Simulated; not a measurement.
# C₂H₈AlNSi: geometry optimisation

The task: find the minimum of C₂H₈AlNSi nearest to the start.

Program: an electronic-structure code. Level of theory: RKS B3LYP-D4/def2-SVP. These are calculated values, not measurements.

### 1 Where the work starts

SMILES `C[SiH]1N[CH2][AlH]1`, 13 atoms, charge 0, spin multiplicity 1.

Atoms are counted from 1 here; the program's logs count them from 0.

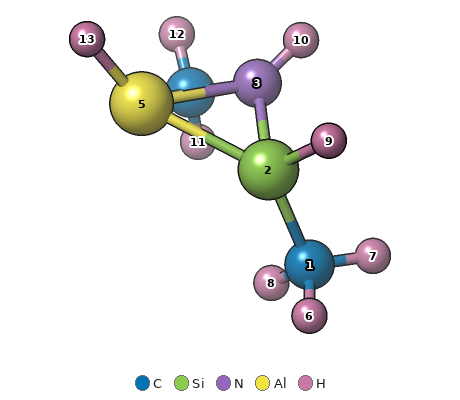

Start geometry, drawn with carbon blue, silicon green, nitrogen purple, aluminium yellow, hydrogen pink; atoms are numbered from 1 in the order of the file.

As a file:

```xyz
13
charge 0, multiplicity 1
C    -2.0932   -0.2952    0.3349
Si   -0.4229    0.3850    0.9161
N     1.0253   -0.4749    0.1871
C     1.2361   -0.1882   -1.2561
Al    1.2359    1.5627   -0.3076
H    -2.9181    0.3263    0.7418
H    -2.2475   -1.3383    0.6810
H    -2.1668   -0.2715   -0.7708
H    -0.2942    0.1462    2.4022
H     1.5001   -1.2907    0.5935
H     0.4457   -0.5636   -1.9370
H     2.2328   -0.5357   -1.5945
H     2.4871    2.5030    0.0243
```

### 2 Relaxation

input.yaml

```yaml
crystal:
  periodic: [false, false, false]
  atoms:
    - { symbol: C, position_ang: [-2.093175, -0.295189, 0.334871] }
    - { symbol: Si, position_ang: [-0.422945, 0.384972, 0.916133] }
    - { symbol: "N", position_ang: [1.025259, -0.474906, 0.187063] }
    - { symbol: C, position_ang: [1.236124, -0.188166, -1.256104] }
    - { symbol: Al, position_ang: [1.235913, 1.562743, -0.307644] }
    - { symbol: H, position_ang: [-2.918061, 0.326341, 0.741806] }
    - { symbol: H, position_ang: [-2.247531, -1.338306, 0.68101] }
    - { symbol: H, position_ang: [-2.16679, -0.271474, -0.770843] }
    - { symbol: H, position_ang: [-0.294244, 0.146228, 2.402188] }
    - { symbol: H, position_ang: [1.500093, -1.290652, 0.593531] }
    - { symbol: H, position_ang: [0.445743, -0.563626, -1.937028] }
    - { symbol: H, position_ang: [2.232807, -0.535726, -1.594472] }
    - { symbol: H, position_ang: [2.487106, 2.50296, 0.024288] }
basis:
  gaussian: { orbitals: def2-SVP }
hamiltonian:
  xc: { name: B3LYP }
  dispersion: d4
output:
  forces: true
relax:
  f_tol: 0.003
  max_steps: 120
```

Command:

```console
$ dft run input.yaml --threads 1 --pin off --max-ram 2560MiB --backend cpu --events-out ev --progress --plain --runs-dir out
```

What it wrote, cut to the lines that bear on the results:

```text
Warning: RAYON_NUM_THREADS=1 ignored (pool sized by the plan → 1); use --threads N
[...]
Functional definition: B3LYP
[...]
1269 factors; integrals over basis functions are off by at most 6.3e-4 eV
[...]
mean field -18162.50760531 eV, -667.4598435054 hartree, gradient 3.0e-5 eV, S^2 0.000000; 0 other end points of the search recorded, 0 dependent functions left out
[...]
reference -18162.50788694 eV, -667.4598538551 hartree; 27, 27 occupied and 91, 91 virtual orbitals, 1269 factors
relax step   1: F+E_penalty+E_count = -18162.99764462 eV  Δ(F+E_penalty+E_count) = +0.000e0 eV  max|allowed force component| = 2.444e-1 eV/Å  Δτ_max = 0.0000 Å  (26 SCF iters, accepted)
[...]
relax step   6: F+E_penalty+E_count = -18163.01239190 eV  Δ(F+E_penalty+E_count) = -9.017e-6 eV  max|allowed force component| = 5.376e-3 eV/Å  Δτ_max = 0.0015 Å  (19 SCF iters, accepted)
[...]
relax step   7: F+E_penalty+E_count = -18163.01239450 eV  Δ(F+E_penalty+E_count) = -2.599e-6 eV  max|allowed force component| = 1.561e-3 eV/Å  Δτ_max = 0.0012 Å  (18 SCF iters, accepted)
1269 factors; integrals over basis functions are off by at most 6.0e-4 eV
[...]
mean field -18162.52130513 eV, -667.4603469643 hartree, gradient 2.2e-5 eV, S^2 0.000000; 1 other end points of the search recorded, 0 dependent functions left out
[...]
reference -18162.52158622 eV, -667.4603572942 hartree; 27, 27 occupied and 91, 91 virtual orbitals, 1269 factors
Total energy: -18163.01267559 eV, -667.4784044957 hartree
Atom 0 at    -2.084766    -0.291725     0.337644 Å, force     0.000175    -0.000284     0.000070 eV/Å
Atom 1 at    -0.415002     0.377818     0.916672 Å, force    -0.000340     0.000421     0.000550 eV/Å
Atom 2 at     1.021465    -0.481095     0.190839 Å, force    -0.000455    -0.000486     0.000898 eV/Å
Atom 3 at     1.242941    -0.180296    -1.253003 Å, force     0.001561    -0.000438    -0.000176 eV/Å
Atom 4 at     1.245089     1.547555    -0.295344 Å, force     0.000313    -0.000360     0.000390 eV/Å
Atom 5 at    -2.903575     0.324089     0.746217 Å, force    -0.000007    -0.000212    -0.000095 eV/Å
Atom 6 at    -2.239470    -1.329674     0.676740 Å, force    -0.000063     0.000176    -0.000219 eV/Å
Atom 7 at    -2.160690    -0.265927    -0.760686 Å, force     0.000187     0.000134     0.000465 eV/Å
Atom 8 at    -0.298365     0.153073     2.392442 Å, force    -0.000548    -0.000122    -0.000216 eV/Å
Atom 9 at     1.462350    -1.317931     0.572749 Å, force    -0.000235     0.000863     0.000148 eV/Å
Atom 10 at     0.463030    -0.558821    -1.932084 Å, force    -0.000041     0.000174    -0.000027 eV/Å
Atom 11 at     2.231991    -0.536395    -1.579807 Å, force    -0.000429     0.000527    -0.001290 eV/Å
Atom 12 at     2.455302     2.524529     0.002420 Å, force    -0.000118    -0.000392    -0.000499 eV/Å
Dipole moment:    -0.092986    -0.240534    -0.047434 e Å
```

Wall time 49 s (1 thread of Arm Neoverse V2, shared host); peak memory 0.28 GiB.

Step by step:

```csv
step,energy from step 1 (eV),largest force component (eV/Å)
1,0.0000,0.2444
2,-0.0125,0.1457
3,-0.0144,0.0564
4,-0.0147,0.0266
5,-0.0147,0.0099
6,-0.0147,0.0054
7,-0.0147,0.0016
```

Bond lengths before and after, largest changes first:

```csv
bond,before (Å),after (Å),change (Å)
Al5–H13,1.600,1.584,-0.016
C4–Al5,1.991,1.975,-0.016
Si2–H9,1.511,1.497,-0.013
Si2–N3,1.835,1.824,-0.011
N3–Al5,2.107,2.098,-0.009
Si2–Al5,2.374,2.365,-0.009
C4–H12,1.108,1.101,-0.008
N3–H10,1.028,1.020,-0.008
```

### 3 What came out

| quantity | value |
| --- | --- |
| energy gained | 0.0147 eV |
| root mean square move | 0.023 Å |
| dipole moment | 1.26 D |

Bond lengths: C1–Si2 1.890 Å, C1–H6 1.103 Å, C1–H7 1.103 Å, C1–H8 1.101 Å, Si2–N3 1.824 Å, Si2–Al5 2.365 Å, Si2–H9 1.497 Å, N3–C4 1.491 Å, N3–Al5 2.098 Å, N3–H10 1.020 Å, C4–Al5 1.975 Å, C4–H11 1.101 Å, C4–H12 1.101 Å, Al5–H13 1.584 Å. Angles: Si2–C1–H6 110.2°, Si2–C1–H7 111.3°, Si2–C1–H8 111.0°, H6–C1–H7 107.9°, H6–C1–H8 107.8°, H7–C1–H8 108.6°, C1–Si2–N3 114.0°, C1–Si2–Al5 129.7°, C1–Si2–H9 108.5°, N3–Si2–Al5 58.4°, N3–Si2–H9 105.1°, Al5–Si2–H9 121.6°, Si2–N3–C4 114.0°, Si2–N3–Al5 73.8°, Si2–N3–H10 125.3°, C4–N3–Al5 64.2°, C4–N3–H10 117.6°, Al5–N3–H10 146.5° and more. No frequencies were computed here.
